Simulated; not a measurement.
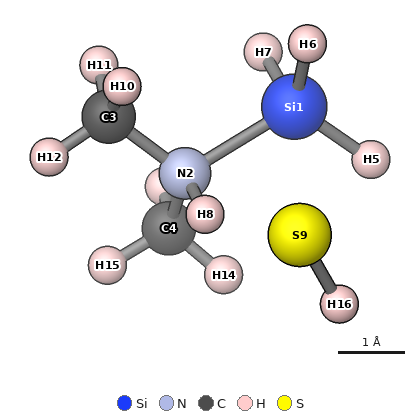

Figure 1. The structure as given in the input (ball-and-stick view, seen at a tilt; atoms are numbered from 1 in the order of the input).

**Run report: C2H11NSSi, molecular dynamics (part 1 of 3)**

- system: C2H11NSSi
- method: RKS PBE/6-31G

It belongs to a series of runs on one base structure; here: dynamics from the highest image of the converged band. Figures and captions count atoms from 1; the log counts them from 0 in places.

Input:
```yaml
crystal:
  periodic: [false, false, false]
  atoms:
    - { symbol: Si, position_ang: [-1.31478, 0.926649, -0.225283] }
    - { symbol: "N", position_ang: [0.228416, -0.223408, 0.138097] }
    - { symbol: C, position_ang: [0.204021, -0.77788, 1.530024] }
    - { symbol: C, position_ang: [0.422807, -1.268612, -0.916103] }
    - { symbol: H, position_ang: [-1.394996, 1.403324, -1.648145] }
    - { symbol: H, position_ang: [-1.621424, 1.888048, 0.885357] }
    - { symbol: H, position_ang: [-2.329448, -0.22342, -0.104308] }
    - { symbol: H, position_ang: [0.992823, 0.576552, 0.055321] }
    - { symbol: S, position_ang: [1.256723, 2.527176, -0.215272] }
    - { symbol: H, position_ang: [0.21398, 0.06219, 2.241045] }
    - { symbol: H, position_ang: [-0.701173, -1.386718, 1.68308] }
    - { symbol: H, position_ang: [1.099039, -1.399631, 1.693839] }
    - { symbol: H, position_ang: [-0.462701, -1.92105, -0.975635] }
    - { symbol: H, position_ang: [0.580073, -0.766724, -1.883279] }
    - { symbol: H, position_ang: [1.311047, -1.874803, -0.675078] }
    - { symbol: H, position_ang: [1.515493, 2.45831, -1.583555] }
basis:
  gaussian: { orbitals: "6-31G" }
hamiltonian:
  xc: pbe
md:
  timestep: 0.5
  n_steps: 200
  ensemble: nve
  temperature: 300.0
  initial_velocities: maxwell_boltzmann
  seed: 3255
```

Hardware: 2 threads of Arm Neoverse V2, 24 GiB of memory available, shared host.

Command:
```bash
dft run input.yaml --threads 2 --pin off --max-ram 3072MiB --backend cpu --events-out ev --progress --plain --runs-dir out
```

Log:
```
Engine: dft, aarch64-unknown-linux-gnu
Functional definition: PBE
  parameter kappa = 0.804
  parameter beta = 0.06672455060314922
  exchange = pbe_x(kappa = kappa, mu = beta*pi^2/3)
  correlation = pbe_c(beta = beta)
1099 factors; integrals over basis functions are off by at most 1.7e-4 eV
mean field evaluation 1: about -22431.6523 eV, gradient 5.1e1 eV
mean field evaluation 2: about -22422.0772 eV, gradient 7.7e1 eV
mean field evaluation 4: about -22438.4460 eV, gradient 5.5e0 eV
mean field evaluation 8: about -22438.5061 eV, gradient 1.1e-1 eV
mean field evaluation 16: about -22438.5061 eV, gradient 4.6e-5 eV
mean field -22438.50613684 eV, -824.5998911631 hartree, gradient 4.6e-5 eV, S^2 0.000000; 0 other end points of the search recorded, 0 dependent functions left out
the calculation of the forces begins
reference -22438.50617203 eV, -824.5998924563 hartree; 30, 30 occupied and 45, 45 virtual orbitals, 1099 factors
md step     0: t =     0.00 fs  T =   300.0 K  F+E_penalty+E_count = -22438.50613684 eV  E_kin = 0.542892 eV  conserved = -22437.96324484 eV  (25 SCF iters)
these checks for a lower state are left out or cut short: starts, cluster_reference, orbital_swaps, neighbouring_geometries, increment
1099 factors; integrals over basis functions are off by at most 1.7e-4 eV
mean field -22438.49840514 eV, -824.5996070285 hartree, gradient 1.0e-5 eV, S^2 0.000000; 0 other end points of the search recorded, 0 dependent functions left out
the calculation of the forces begins
reference -22438.49844030 eV, -824.5996083204 hartree; 30, 30 occupied and 45, 45 virtual orbitals, 1099 factors
md step     1: t =     0.50 fs  T =   295.8 K  F+E_penalty+E_count = -22438.49840514 eV  E_kin = 0.535222 eV  conserved = -22437.96318319 eV  (28 SCF iters)
[... from here on the SCF iterations and repeated set-up lines of each step are left out, up to the last step ...]
md step     2: t =     1.00 fs  T =   283.6 K  F+E_penalty+E_count = -22438.47624646 eV  E_kin = 0.513255 eV  conserved = -22437.96299159 eV  (28 SCF iters)
md step     3: t =     1.50 fs  T =   265.3 K  F+E_penalty+E_count = -22438.44272217 eV  E_kin = 0.480012 eV  conserved = -22437.96271066 eV  (28 SCF iters)
md step     4: t =     2.00 fs  T =   243.1 K  F+E_penalty+E_count = -22438.40229720 eV  E_kin = 0.439899 eV  conserved = -22437.96239804 eV  (27 SCF iters)
md step     5: t =     2.50 fs  T =   219.8 K  F+E_penalty+E_count = -22438.35992740 eV  E_kin = 0.397812 eV  conserved = -22437.96211549 eV  (27 SCF iters)
md step     6: t =     3.00 fs  T =   197.9 K  F+E_penalty+E_count = -22438.32008540 eV  E_kin = 0.358170 eV  conserved = -22437.96191498 eV  (27 SCF iters)
md step     7: t =     3.50 fs  T =   179.1 K  F+E_penalty+E_count = -22438.28594841 eV  E_kin = 0.324123 eV  conserved = -22437.96182519 eV  (28 SCF iters)
md step     8: t =     4.00 fs  T =   164.2 K  F+E_penalty+E_count = -22438.25895195 eV  E_kin = 0.297108 eV  conserved = -22437.96184408 eV  (27 SCF iters)
md step     9: t =     4.50 fs  T =   153.0 K  F+E_penalty+E_count = -22438.23882533 eV  E_kin = 0.276885 eV  conserved = -22437.96194034 eV  (29 SCF iters)
md step    10: t =     5.00 fs  T =   144.8 K  F+E_penalty+E_count = -22438.22408662 eV  E_kin = 0.262023 eV  conserved = -22437.96206314 eV  (29 SCF iters)
md step    11: t =     5.50 fs  T =   138.5 K  F+E_penalty+E_count = -22438.21283652 eV  E_kin = 0.250678 eV  conserved = -22437.96215883 eV  (30 SCF iters)
md step    12: t =     6.00 fs  T =   133.4 K  F+E_penalty+E_count = -22438.20359645 eV  E_kin = 0.241409 eV  conserved = -22437.96218763 eV  (29 SCF iters)
md step    13: t =     6.50 fs  T =   129.2 K  F+E_penalty+E_count = -22438.19592580 eV  E_kin = 0.233789 eV  conserved = -22437.96213715 eV  (30 SCF iters)
md step    14: t =     7.00 fs  T =   126.3 K  F+E_penalty+E_count = -22438.19060881 eV  E_kin = 0.228581 eV  conserved = -22437.96202811 eV  (29 SCF iters)
md step    15: t =     7.50 fs  T =   125.7 K  F+E_penalty+E_count = -22438.18932597 eV  E_kin = 0.227417 eV  conserved = -22437.96190899 eV  (29 SCF iters)
md step    16: t =     8.00 fs  T =   128.2 K  F+E_penalty+E_count = -22438.19389957 eV  E_kin = 0.232061 eV  conserved = -22437.96183878 eV  (29 SCF iters)
md step    17: t =     8.50 fs  T =   134.6 K  F+E_penalty+E_count = -22438.20538601 eV  E_kin = 0.243524 eV  conserved = -22437.96186234 eV  (26 SCF iters)
md step    18: t =     9.00 fs  T =   144.4 K  F+E_penalty+E_count = -22438.22338839 eV  E_kin = 0.261399 eV  conserved = -22437.96198982 eV  (29 SCF iters)
md step    19: t =     9.50 fs  T =   156.8 K  F+E_penalty+E_count = -22438.24589757 eV  E_kin = 0.283704 eV  conserved = -22437.96219318 eV  (29 SCF iters)
md step    20: t =    10.00 fs  T =   169.8 K  F+E_penalty+E_count = -22438.26973291 eV  E_kin = 0.307316 eV  conserved = -22437.96241649 eV  (29 SCF iters)
md step    21: t =    10.50 fs  T =   181.7 K  F+E_penalty+E_count = -22438.29139800 eV  E_kin = 0.328797 eV  conserved = -22437.96260106 eV  (28 SCF iters)
md step    22: t =    11.00 fs  T =   190.8 K  F+E_penalty+E_count = -22438.30799247 eV  E_kin = 0.345287 eV  conserved = -22437.96270582 eV  (29 SCF iters)
md step    23: t =    11.50 fs  T =   196.2 K  F+E_penalty+E_count = -22438.31785590 eV  E_kin = 0.355138 eV  conserved = -22437.96271829 eV  (29 SCF iters)
md step    24: t =    12.00 fs  T =   197.9 K  F+E_penalty+E_count = -22438.32077320 eV  E_kin = 0.358120 eV  conserved = -22437.96265357 eV  (28 SCF iters)
md step    25: t =    12.50 fs  T =   196.3 K  F+E_penalty+E_count = -22438.31775477 eV  E_kin = 0.355212 eV  conserved = -22437.96254322 eV  (29 SCF iters)
md step    26: t =    13.00 fs  T =   192.4 K  F+E_penalty+E_count = -22438.31054131 eV  E_kin = 0.348116 eV  conserved = -22437.96242492 eV  (29 SCF iters)
md step    27: t =    13.50 fs  T =   187.2 K  F+E_penalty+E_count = -22438.30101578 eV  E_kin = 0.338686 eV  conserved = -22437.96232971 eV  (29 SCF iters)
md step    28: t =    14.00 fs  T =   181.5 K  F+E_penalty+E_count = -22438.29069899 eV  E_kin = 0.328422 eV  conserved = -22437.96227716 eV  (28 SCF iters)
md step    29: t =    14.50 fs  T =   175.8 K  F+E_penalty+E_count = -22438.28043337 eV  E_kin = 0.318161 eV  conserved = -22437.96227224 eV  (28 SCF iters)
md step    30: t =    15.00 fs  T =   170.2 K  F+E_penalty+E_count = -22438.27030373 eV  E_kin = 0.307998 eV  conserved = -22437.96230541 eV  (29 SCF iters)
md step    31: t =    15.50 fs  T =   164.4 K  F+E_penalty+E_count = -22438.25978901 eV  E_kin = 0.297433 eV  conserved = -22437.96235633 eV  (29 SCF iters)
md step    32: t =    16.00 fs  T =   157.9 K  F+E_penalty+E_count = -22438.24809544 eV  E_kin = 0.285699 eV  conserved = -22437.96239640 eV  (29 SCF iters)
md step    33: t =    16.50 fs  T =   150.4 K  F+E_penalty+E_count = -22438.23460500 eV  E_kin = 0.272207 eV  conserved = -22437.96239759 eV  (29 SCF iters)
md step    34: t =    17.00 fs  T =   142.0 K  F+E_penalty+E_count = -22438.21932494 eV  E_kin = 0.256986 eV  conserved = -22437.96233889 eV  (29 SCF iters)
md step    35: t =    17.50 fs  T =   133.2 K  F+E_penalty+E_count = -22438.20320727 eV  E_kin = 0.240990 eV  conserved = -22437.96221719 eV  (29 SCF iters)
md step    36: t =    18.00 fs  T =   125.0 K  F+E_penalty+E_count = -22438.18818217 eV  E_kin = 0.226128 eV  conserved = -22437.96205409 eV  (27 SCF iters)
md step    37: t =    18.50 fs  T =   118.8 K  F+E_penalty+E_count = -22438.17680436 eV  E_kin = 0.214909 eV  conserved = -22437.96189532 eV  (29 SCF iters)
md step    38: t =    19.00 fs  T =   115.9 K  F+E_penalty+E_count = -22438.17153947 eV  E_kin = 0.209743 eV  conserved = -22437.96179633 eV  (29 SCF iters)
md step    39: t =    19.50 fs  T =   117.2 K  F+E_penalty+E_count = -22438.17390427 eV  E_kin = 0.212103 eV  conserved = -22437.96180148 eV  (30 SCF iters)
md step    40: t =    20.00 fs  T =   122.6 K  F+E_penalty+E_count = -22438.18379221 eV  E_kin = 0.221870 eV  conserved = -22437.96192261 eV  (29 SCF iters)
md step    41: t =    20.50 fs  T =   131.1 K  F+E_penalty+E_count = -22438.19929571 eV  E_kin = 0.237163 eV  conserved = -22437.96213243 eV  (29 SCF iters)
md step    42: t =    21.00 fs  T =   140.8 K  F+E_penalty+E_count = -22438.21713195 eV  E_kin = 0.254758 eV  conserved = -22437.96237357 eV  (30 SCF iters)
md step    43: t =    21.50 fs  T =   149.7 K  F+E_penalty+E_count = -22438.23352462 eV  E_kin = 0.270943 eV  conserved = -22437.96258159 eV  (30 SCF iters)
md step    44: t =    22.00 fs  T =   156.1 K  F+E_penalty+E_count = -22438.24520717 eV  E_kin = 0.282501 eV  conserved = -22437.96270653 eV  (29 SCF iters)
md step    45: t =    22.50 fs  T =   158.9 K  F+E_penalty+E_count = -22438.25020758 eV  E_kin = 0.287481 eV  conserved = -22437.96272674 eV  (30 SCF iters)
md step    46: t =    23.00 fs  T =   157.8 K  F+E_penalty+E_count = -22438.24819761 eV  E_kin = 0.285547 eV  conserved = -22437.96265024 eV  (30 SCF iters)
md step    47: t =    23.50 fs  T =   153.5 K  F+E_penalty+E_count = -22438.24037354 eV  E_kin = 0.277865 eV  conserved = -22437.96250845 eV  (29 SCF iters)
md step    48: t =    24.00 fs  T =   147.3 K  F+E_penalty+E_count = -22438.22897534 eV  E_kin = 0.266633 eV  conserved = -22437.96234247 eV  (30 SCF iters)
md step    49: t =    24.50 fs  T =   140.6 K  F+E_penalty+E_count = -22438.21663558 eV  E_kin = 0.254443 eV  conserved = -22437.96219301 eV  (30 SCF iters)
md step    50: t =    25.00 fs  T =   134.6 K  F+E_penalty+E_count = -22438.20573554 eV  E_kin = 0.243645 eV  conserved = -22437.96209034 eV  (30 SCF iters)
md step    51: t =    25.50 fs  T =   130.3 K  F+E_penalty+E_count = -22438.19791167 eV  E_kin = 0.235860 eV  conserved = -22437.96205154 eV  (30 SCF iters)
md step    52: t =    26.00 fs  T =   128.0 K  F+E_penalty+E_count = -22438.19378403 eV  E_kin = 0.231706 eV  conserved = -22437.96207831 eV  (29 SCF iters)
md step    53: t =    26.50 fs  T =   127.5 K  F+E_penalty+E_count = -22438.19293756 eV  E_kin = 0.230782 eV  conserved = -22437.96215588 eV  (29 SCF iters)
md step    54: t =    27.00 fs  T =   128.1 K  F+E_penalty+E_count = -22438.19415783 eV  E_kin = 0.231900 eV  conserved = -22437.96225765 eV  (29 SCF iters)
md step    55: t =    27.50 fs  T =   129.0 K  F+E_penalty+E_count = -22438.19587716 eV  E_kin = 0.233531 eV  conserved = -22437.96234635 eV  (27 SCF iters)
md step    56: t =    28.00 fs  T =   129.5 K  F+E_penalty+E_count = -22438.19676078 eV  E_kin = 0.234376 eV  conserved = -22437.96238464 eV  (29 SCF iters)
md step    57: t =    28.50 fs  T =   129.3 K  F+E_penalty+E_count = -22438.19628065 eV  E_kin = 0.233932 eV  conserved = -22437.96234898 eV  (29 SCF iters)
md step    58: t =    29.00 fs  T =   128.7 K  F+E_penalty+E_count = -22438.19507282 eV  E_kin = 0.232832 eV  conserved = -22437.96224042 eV  (29 SCF iters)
md step    59: t =    29.50 fs  T =   128.6 K  F+E_penalty+E_count = -22438.19489132 eV  E_kin = 0.232799 eV  conserved = -22437.96209223 eV  (28 SCF iters)
md step    60: t =    30.00 fs  T =   130.5 K  F+E_penalty+E_count = -22438.19807411 eV  E_kin = 0.236112 eV  conserved = -22437.96196192 eV  (28 SCF iters)
md step    61: t =    30.50 fs  T =   135.2 K  F+E_penalty+E_count = -22438.20665047 eV  E_kin = 0.244741 eV  conserved = -22437.96190940 eV  (29 SCF iters)
md step    62: t =    31.00 fs  T =   143.4 K  F+E_penalty+E_count = -22438.22142116 eV  E_kin = 0.259450 eV  conserved = -22437.96197099 eV  (30 SCF iters)
md step    63: t =    31.50 fs  T =   154.3 K  F+E_penalty+E_count = -22438.24140793 eV  E_kin = 0.279266 eV  conserved = -22437.96214182 eV  (29 SCF iters)
md step    64: t =    32.00 fs  T =   166.6 K  F+E_penalty+E_count = -22438.26393532 eV  E_kin = 0.301560 eV  conserved = -22437.96237537 eV  (30 SCF iters)
md step    65: t =    32.50 fs  T =   178.3 K  F+E_penalty+E_count = -22438.28533809 eV  E_kin = 0.322734 eV  conserved = -22437.96260412 eV  (30 SCF iters)
md step    66: t =    33.00 fs  T =   187.5 K  F+E_penalty+E_count = -22438.30201018 eV  E_kin = 0.339246 eV  conserved = -22437.96276392 eV  (29 SCF iters)
md step    67: t =    33.50 fs  T =   192.6 K  F+E_penalty+E_count = -22438.31140250 eV  E_kin = 0.348586 eV  conserved = -22437.96281639 eV  (30 SCF iters)
md step    68: t =    34.00 fs  T =   193.3 K  F+E_penalty+E_count = -22438.31262974 eV  E_kin = 0.349872 eV  conserved = -22437.96275782 eV  (30 SCF iters)
md step    69: t =    34.50 fs  T =   190.1 K  F+E_penalty+E_count = -22438.30653970 eV  E_kin = 0.343924 eV  conserved = -22437.96261594 eV  (29 SCF iters)
md step    70: t =    35.00 fs  T =   183.9 K  F+E_penalty+E_count = -22438.29530106 eV  E_kin = 0.332866 eV  conserved = -22437.96243512 eV  (30 SCF iters)
md step    71: t =    35.50 fs  T =   176.5 K  F+E_penalty+E_count = -22438.28171347 eV  E_kin = 0.319451 eV  conserved = -22437.96226227 eV  (30 SCF iters)
md step    72: t =    36.00 fs  T =   169.3 K  F+E_penalty+E_count = -22438.26847012 eV  E_kin = 0.306335 eV  conserved = -22437.96213494 eV  (29 SCF iters)
md step    73: t =    36.50 fs  T =   163.3 K  F+E_penalty+E_count = -22438.25756100 eV  E_kin = 0.295486 eV  conserved = -22437.96207466 eV  (29 SCF iters)
md step    74: t =    37.00 fs  T =   159.1 K  F+E_penalty+E_count = -22438.24992580 eV  E_kin = 0.287841 eV  conserved = -22437.96208507 eV  (27 SCF iters)
md step    75: t =    37.50 fs  T =   156.5 K  F+E_penalty+E_count = -22438.24539478 eV  E_kin = 0.283242 eV  conserved = -22437.96215291 eV  (30 SCF iters)
md step    76: t =    38.00 fs  T =   155.1 K  F+E_penalty+E_count = -22438.24290725 eV  E_kin = 0.280657 eV  conserved = -22437.96224991 eV  (30 SCF iters)
md step    77: t =    38.50 fs  T =   154.0 K  F+E_penalty+E_count = -22438.24096387 eV  E_kin = 0.278625 eV  conserved = -22437.96233843 eV  (30 SCF iters)
md step    78: t =    39.00 fs  T =   152.4 K  F+E_penalty+E_count = -22438.23822047 eV  E_kin = 0.275839 eV  conserved = -22437.96238124 eV  (30 SCF iters)
md step    79: t =    39.50 fs  T =   150.2 K  F+E_penalty+E_count = -22438.23407052 eV  E_kin = 0.271718 eV  conserved = -22437.96235285 eV  (30 SCF iters)
md step    80: t =    40.00 fs  T =   147.4 K  F+E_penalty+E_count = -22438.22902201 eV  E_kin = 0.266769 eV  conserved = -22437.96225331 eV  (30 SCF iters)
md step    81: t =    40.50 fs  T =   145.1 K  F+E_penalty+E_count = -22438.22467746 eV  E_kin = 0.262564 eV  conserved = -22437.96211363 eV  (30 SCF iters)
md step    82: t =    41.00 fs  T =   144.4 K  F+E_penalty+E_count = -22438.22324432 eV  E_kin = 0.261257 eV  conserved = -22437.96198706 eV  (29 SCF iters)
md step    83: t =    41.50 fs  T =   146.3 K  F+E_penalty+E_count = -22438.22670754 eV  E_kin = 0.264780 eV  conserved = -22437.96192786 eV  (29 SCF iters)
md step    84: t =    42.00 fs  T =   151.4 K  F+E_penalty+E_count = -22438.23598851 eV  E_kin = 0.274020 eV  conserved = -22437.96196817 eV  (29 SCF iters)
md step    85: t =    42.50 fs  T =   159.3 K  F+E_penalty+E_count = -22438.25045767 eV  E_kin = 0.288356 eV  conserved = -22437.96210201 eV  (28 SCF iters)
md step    86: t =    43.00 fs  T =   168.9 K  F+E_penalty+E_count = -22438.26802476 eV  E_kin = 0.305734 eV  conserved = -22437.96229058 eV  (30 SCF iters)
md step    87: t =    43.50 fs  T =   178.6 K  F+E_penalty+E_count = -22438.28574499 eV  E_kin = 0.323267 eV  conserved = -22437.96247843 eV  (29 SCF iters)
md step    88: t =    44.00 fs  T =   186.8 K  F+E_penalty+E_count = -22438.30066944 eV  E_kin = 0.338052 eV  conserved = -22437.96261723 eV  (30 SCF iters)
md step    89: t =    44.50 fs  T =   192.3 K  F+E_penalty+E_count = -22438.31059793 eV  E_kin = 0.347917 eV  conserved = -22437.96268085 eV  (29 SCF iters)
md step    90: t =    45.00 fs  T =   194.4 K  F+E_penalty+E_count = -22438.31450264 eV  E_kin = 0.351835 eV  conserved = -22437.96266780 eV  (30 SCF iters)
md step    91: t =    45.50 fs  T =   193.4 K  F+E_penalty+E_count = -22438.31256826 eV  E_kin = 0.349973 eV  conserved = -22437.96259528 eV  (29 SCF iters)
md step    92: t =    46.00 fs  T =   189.8 K  F+E_penalty+E_count = -22438.30593345 eV  E_kin = 0.343444 eV  conserved = -22437.96248937 eV  (30 SCF iters)
md step    93: t =    46.50 fs  T =   184.5 K  F+E_penalty+E_count = -22438.29627916 eV  E_kin = 0.333902 eV  conserved = -22437.96237721 eV  (26 SCF iters)
md step    94: t =    47.00 fs  T =   178.5 K  F+E_penalty+E_count = -22438.28539122 eV  E_kin = 0.323109 eV  conserved = -22437.96228239 eV  (29 SCF iters)
md step    95: t =    47.50 fs  T =   172.7 K  F+E_penalty+E_count = -22438.27477803 eV  E_kin = 0.312556 eV  conserved = -22437.96222208 eV  (28 SCF iters)
md step    96: t =    48.00 fs  T =   167.5 K  F+E_penalty+E_count = -22438.26539096 eV  E_kin = 0.303185 eV  conserved = -22437.96220571 eV  (27 SCF iters)
md step    97: t =    48.50 fs  T =   163.2 K  F+E_penalty+E_count = -22438.25747974 eV  E_kin = 0.295248 eV  conserved = -22437.96223216 eV  (27 SCF iters)
md step    98: t =    49.00 fs  T =   159.3 K  F+E_penalty+E_count = -22438.25062030 eV  E_kin = 0.288332 eV  conserved = -22437.96228855 eV  (28 SCF iters)
md step    99: t =    49.50 fs  T =   155.6 K  F+E_penalty+E_count = -22438.24393596 eV  E_kin = 0.281587 eV  conserved = -22437.96234899 eV  (27 SCF iters)
md step   100: t =    50.00 fs  T =   151.5 K  F+E_penalty+E_count = -22438.23650499 eV  E_kin = 0.274123 eV  conserved = -22437.96238169 eV  (27 SCF iters)
md step   101: t =    50.50 fs  T =   146.7 K  F+E_penalty+E_count = -22438.22786468 eV  E_kin = 0.265507 eV  conserved = -22437.96235757 eV  (27 SCF iters)
md step   102: t =    51.00 fs  T =   141.6 K  F+E_penalty+E_count = -22438.21845491 eV  E_kin = 0.256191 eV  conserved = -22437.96226425 eV  (28 SCF iters)
md step   103: t =    51.50 fs  T =   136.9 K  F+E_penalty+E_count = -22438.20978721 eV  E_kin = 0.247669 eV  conserved = -22437.96211869 eV  (27 SCF iters)
md step   104: t =    52.00 fs  T =   133.8 K  F+E_penalty+E_count = -22438.20416130 eV  E_kin = 0.242192 eV  conserved = -22437.96196902 eV  (27 SCF iters)
md step   105: t =    52.50 fs  T =   133.7 K  F+E_penalty+E_count = -22438.20391275 eV  E_kin = 0.242034 eV  conserved = -22437.96187890 eV  (27 SCF iters)
```

Time and hardware: the PBE/6-31G dynamics run behind this (16 atoms in its input) needed 7.6 min of wall time on 2 threads of Arm Neoverse V2. The machine was shared with other jobs. The program was a development build.
